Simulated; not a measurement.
## Run report: WH$_{2}$Cl$_{3}$OF$_{2}$, nudged elastic band (part 1 of 2)

System: WH$_{2}$Cl$_{3}$OF$_{2}$, multiplicity 2.
Method: UKS PBE/def2-SVP.

The run did not end well. One setting was made poor on purpose. It belongs to a series of runs on one base structure; here: band between the two ends.

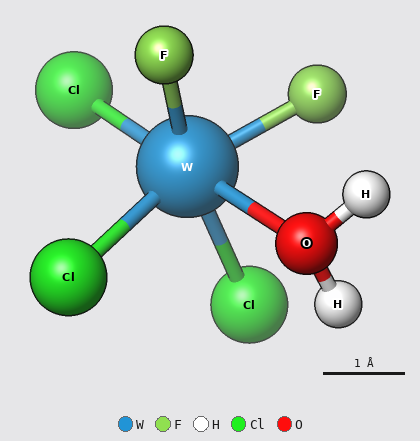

Fig. 1: The structure as given in the input (ball-and-stick view, seen at a tilt). Sticks mark near contacts.

### Input file
```yaml
crystal:
  periodic: [false, false, false]
  atoms:
    - { symbol: W, position_ang: [-0.354799, -0.084107, 0.158536] }
    - { symbol: F, position_ang: [-1.182831, 1.246147, 1.20321] }
    - { symbol: H, position_ang: [1.257452, 0.05331, 2.339125] }
    - { symbol: Cl, position_ang: [1.525873, 1.339326, 0.047778] }
    - { symbol: F, position_ang: [-1.884605, -1.151281, 0.597873] }
    - { symbol: Cl, position_ang: [0.863179, -1.960649, -0.331916] }
    - { symbol: Cl, position_ang: [-1.14161, 0.408872, -1.916442] }
    - { symbol: O, position_ang: [0.445065, -0.497463, 2.264661] }
    - { symbol: H, position_ang: [-0.172125, -0.155258, 2.944276] }
magnetization:
  spin_polarized: true
  initial_magnetization: 1
basis:
  gaussian: { orbitals: def2-SVP }
hamiltonian:
  xc: pbe
neb:
  order_check: false
  images: 5
  f_tol: 0.5
  max_iterations: 38
  final_atoms:
    - { symbol: W, position_ang: [-0.06585332, -0.00855313, -0.06823278] }
    - { symbol: F, position_ang: [0.59695872, 0.10964314, 2.25856237] }
    - { symbol: H, position_ang: [1.57064337, 0.17955977, 0.33569207] }
    - { symbol: Cl, position_ang: [-0.19092807, 2.3115568, 0.02367043] }
    - { symbol: F, position_ang: [-1.59295788, -0.24095104, 1.02945796] }
    - { symbol: Cl, position_ang: [0.40948507, -2.2833706, -0.05712061] }
    - { symbol: Cl, position_ang: [-0.00979892, 0.05786646, -2.32376601] }
    - { symbol: O, position_ang: [-0.25472218, -0.48564622, 3.3108118] }
    - { symbol: H, position_ang: [-1.10722779, -0.44120819, 2.79802578] }
  initial_path:
    images:
      - { positions_ang: [[-0.354799, -0.084107, 0.158536], [-1.182831, 1.246147, 1.20321], [1.257452, 0.05331, 2.339125], [1.525873, 1.339326, 0.047778], [-1.884605, -1.151281, 0.597873], [0.863179, -1.960649, -0.331916], [-1.14161, 0.408872, -1.916442], [0.445065, -0.497463, 2.264661], [-0.172125, -0.155258, 2.944276]] }
      - { positions_ang: [[-0.23473602, -0.06084053, 0.10537447], [-0.79451927, 0.84072891, 1.50162569], [1.41293956, 0.05377496, 1.56496987], [0.98726095, 1.68396331, 0.01442769], [-1.87074443, -0.7970327, 0.39195278], [0.60903369, -2.10771703, -0.20448541], [-0.75044288, 0.25104408, -2.07438539], [0.28508961, -0.31094339, 2.71911535], [-0.28828221, -0.3540806, 3.28850596]] }
      - { positions_ang: [[-0.11467304, -0.03757406, 0.05221294], [-0.40620754, 0.43531082, 1.80004138], [1.56842711, 0.05423992, 0.79081475], [0.44864889, 2.02860062, -0.01892263], [-1.85688385, -0.44278441, 0.18603256], [0.35488837, -2.25478507, -0.07705483], [-0.35927576, 0.09321616, -2.23232878], [0.12511423, -0.12442379, 3.17356969], [-0.40443941, -0.5529032, 3.63273591]] }
      - { positions_ang: [[0.00538995, -0.01430759, -0.00094859], [-0.01789582, 0.02989273, 2.09845706], [1.72391467, 0.05470488, 0.01665962], [-0.08996316, 2.37323793, -0.05227294], [-1.84302328, -0.08853611, -0.01988766], [0.10074306, -2.4018531, 0.05037576], [0.03189136, -0.06461175, -2.39027217], [-0.03486116, 0.06209582, 3.62802404], [-0.52059662, -0.75172581, 3.97696587]] }
      - { positions_ang: [[-0.01835781, -0.01238943, -0.02337666], [0.1870557, 0.0564762, 2.1518255], [1.67282424, 0.09632318, 0.12300377], [-0.12361813, 2.35267755, -0.02695849], [-1.75966814, -0.13934109, 0.32989421], [0.20365706, -2.36235894, 0.01454364], [0.0179946, -0.02378568, -2.36810345], [-0.10814816, -0.12048486, 3.52228663], [-0.71614034, -0.64821993, 3.58398584]] }
      - { positions_ang: [[-0.04210556, -0.01047128, -0.04580472], [0.39200721, 0.08305967, 2.20519394], [1.6217338, 0.13794148, 0.22934792], [-0.1572731, 2.33211717, -0.00164403], [-1.67631301, -0.19014606, 0.67967609], [0.30657106, -2.32286477, -0.02128849], [0.00409784, 0.01704039, -2.34593473], [-0.18143517, -0.30306554, 3.41654921], [-0.91168407, -0.54471406, 3.19100581]] }
      - { positions_ang: [[-0.06585332, -0.00855313, -0.06823278], [0.59695872, 0.10964314, 2.25856237], [1.57064337, 0.17955977, 0.33569207], [-0.19092807, 2.3115568, 0.02367043], [-1.59295788, -0.24095104, 1.02945796], [0.40948507, -2.2833706, -0.05712061], [-0.00979892, 0.05786646, -2.32376601], [-0.25472218, -0.48564622, 3.3108118], [-1.10722779, -0.44120819, 2.79802578]] }
```

Run on 4 threads of Arm Neoverse V1, 24 GiB of memory available, shared host.

Run as:
```bash
dft run input.yaml --threads 4 --pin off --max-ram 5120MiB --backend cpu --events-out ev --progress --plain --runs-dir out
```

### Output
```
Engine: dft, aarch64-unknown-linux-gnu
Functional definition: PBE
  parameter kappa = 0.804
  parameter beta = 0.06672455060314922
  exchange = pbe_x(kappa = kappa, mu = beta*pi^2/3)
  correlation = pbe_c(beta = beta)
1447 factors; their error is unknown
mean field evaluation 1: about -46867.2199 eV, gradient 4.8e1 eV
mean field evaluation 2: about -46638.4981 eV, gradient 2.3e2 eV
mean field evaluation 4: about -46872.7985 eV, gradient 2.6e1 eV
mean field evaluation 8: about -46874.9911 eV, gradient 1.1e0 eV
mean field evaluation 16: about -46874.9056 eV, gradient 1.5e-3 eV
mean field evaluation 32: about -46874.2912 eV, gradient 7.4e0 eV
mean field -46874.90555869 eV, -1722.6210063298 hartree, gradient 2.7e-6 eV, S^2 0.753803; 6 other end points of the search recorded, 0 dependent functions left out
the calculation of the forces begins
reference -46874.90563049 eV, -1722.6210089683 hartree; 47, 46 occupied and 91, 92 virtual orbitals, 1447 factors
1447 factors; their error is unknown
mean field evaluation 64: about -46869.2554 eV, gradient 1.1e-4 eV
mean field -46869.25538582 eV, -1722.4133663064 hartree, gradient 2.1e-5 eV, S^2 0.754564; 7 other end points of the search recorded, 0 dependent functions left out
[... from here on the field's lines of each further geometry are left out, up to the last ...]
NEB iter   1: max|band force component| = 1.458e1 eV/Å  barrier→ = 8.3957 eV  barrier← = 2.7455 eV  Δτ_max = 0.2000 Å  (1393 SCF iters)
NEB iter   2: max|band force component| = 6.492e0 eV/Å  barrier→ = 6.2664 eV  barrier← = 0.6162 eV  Δτ_max = 0.2000 Å  (284 SCF iters)
NEB iter   3: max|band force component| = 3.576e0 eV/Å  barrier→ = 5.9752 eV  barrier← = 0.3250 eV  Δτ_max = 0.2000 Å  (268 SCF iters)
NEB iter   4: max|band force component| = 2.064e0 eV/Å  barrier→ = 5.8239 eV  barrier← = 0.1737 eV  Δτ_max = 0.1951 Å  (262 SCF iters)
NEB iter   5: max|band force component| = 1.932e0 eV/Å  barrier→ = 5.8061 eV  barrier← = 0.1559 eV  Δτ_max = 0.2000 Å  (264 SCF iters)
NEB iter   6: max|band force component| = 2.030e0 eV/Å  barrier→ = 6.0161 eV  barrier← = 0.3659 eV  Δτ_max = 0.1021 Å  (349 SCF iters)
NEB iter   7: max|band force component| = 1.941e0 eV/Å  barrier→ = 5.8187 eV  barrier← = 0.1686 eV  Δτ_max = 0.0506 Å  (283 SCF iters)
NEB iter   8: max|band force component| = 1.312e0 eV/Å  barrier→ = 5.7888 eV  barrier← = 0.1386 eV  Δτ_max = 0.0508 Å  (254 SCF iters)
NEB iter   9: max|band force component| = 5.926e-1 eV/Å  barrier→ = 5.7672 eV  barrier← = 0.1170 eV  Δτ_max = 0.1016 Å  (309 SCF iters)
NEB iter  10: max|band force component| = 1.028e0 eV/Å  barrier→ = 5.7006 eV  barrier← = 0.0505 eV  Δτ_max = 0.0504 Å  (354 SCF iters)
NEB iter  11: max|band force component| = 1.662e0 eV/Å  barrier→ = 5.6502 eV  barrier← = 0.0000 eV  Δτ_max = 0.0506 Å  (301 SCF iters)
NEB iter  12: max|band force component| = 2.031e0 eV/Å  barrier→ = 5.6502 eV  barrier← = 0.0000 eV  Δτ_max = 0.1017 Å  (355 SCF iters)
NEB iter  13: max|band force component| = 2.247e0 eV/Å  barrier→ = 5.6502 eV  barrier← = 0.0000 eV  Δτ_max = 0.1026 Å  (354 SCF iters)
NEB iter  14: max|band force component| = 1.858e0 eV/Å  barrier→ = 5.6502 eV  barrier← = 0.0000 eV  Δτ_max = 0.0503 Å  (338 SCF iters)
NEB iter  15: max|band force component| = 1.284e0 eV/Å  barrier→ = 5.6502 eV  barrier← = 0.0000 eV  Δτ_max = 0.1018 Å  (380 SCF iters)
NEB iter  16: max|band force component| = 5.109e-1 eV/Å  barrier→ = 5.6502 eV  barrier← = 0.0000 eV  Δτ_max = 0.2000 Å  (369 SCF iters)
the calculation of the forces begins
reference -46870.74144267 eV, -1722.4679778886 hartree; 47, 46 occupied and 91, 92 virtual orbitals, 1447 factors
1447 factors; their error is unknown
mean field evaluation 1760: about -46830.0622 eV, gradient 6.0e1 eV
mean field evaluation 1792: about -46864.4631 eV, gradient 1.3e1 eV
mean field evaluation 1824: about -46870.3154 eV, gradient 2.4e-1 eV
mean field -46870.50016541 eV, -1722.4591111129 hartree, gradient 4.9e-6 eV, S^2 0.756919; 9 other end points of the search recorded, 0 dependent functions left out
the calculation of the forces begins
reference -46870.50023342 eV, -1722.4591136119 hartree; 47, 46 occupied and 91, 92 virtual orbitals, 1447 factors
NEB iter  17: max|band force component| = 4.862e-1 eV/Å  barrier→ = 4.4054 eV  barrier← = -1.2448 eV  CI = image 5  Δτ_max = 0.0000 Å  (1545 SCF iters)
```

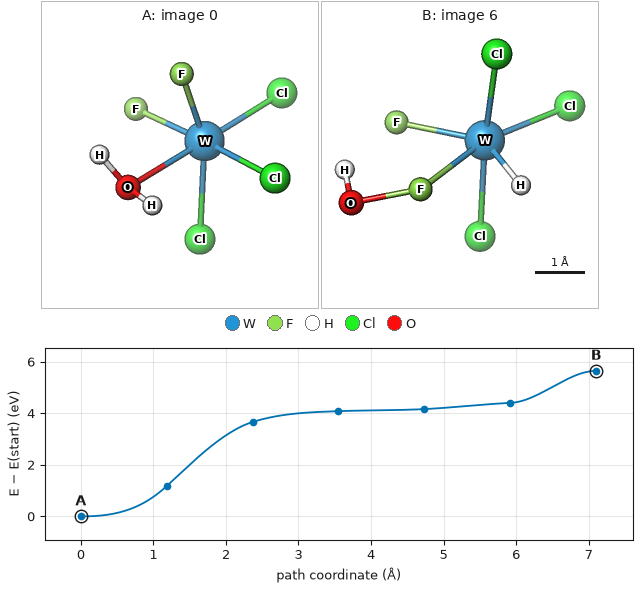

Fig. 2: Images of the last band (counted from 0; ball-and-stick, seen at a tilt) above the energy along the path; the line is a cubic interpolation that uses the forces. No image lies above both ends; the end is 5.650 eV above the start. The path is 7.11 Å long. The band had not converged after 17 iterations.

Time and hardware: the PBE/def2-SVP path search behind this (9 atoms in its input) lasted 12 min of wall time on 4 threads of Arm Neoverse V1. The machine was shared, and the program was a development build.
